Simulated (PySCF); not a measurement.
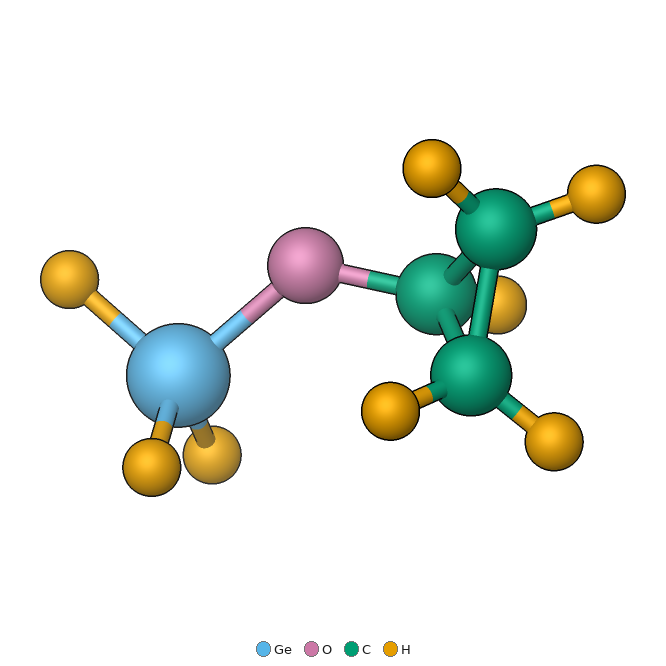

The geometry was computed by an optimisation with GFN2-xTB. No frequency run is at hand to confirm it as a minimum. Properties computed with CAM-B3LYP/def2-SVPD, gas phase (PySCF 2.14.0). Excitations: vertical, linear response.

Computed properties:

The species is C₃H₈GeO (`[GeH3][O]C1CC1`).
- dipole moment: 1.13 D
- HOMO energy (Kohn–Sham orbital): −8.83 eV
- LUMO energy (Kohn–Sham orbital): 1.03 eV
- HOMO–LUMO gap: 9.87 eV
- mean static polarisability: 66.9 bohr³
- lowest vertical singlet excitation: 6.84 eV
- its oscillator strength: 0.006
- brightest of the 8 lowest singlets: 7.55 eV
- its oscillator strength: 0.04

The geometry is semi-empirical. Around Ge such bond lengths and angles can be off by a tenth of an ångström or more and by several degrees, and values that hang on the shape move with them.

Timing: the TDDFT CAM-B3LYP/def2-SVPD run behind this (13 atoms in its input) took 22 s (wall time) on one thread (processor not recorded).
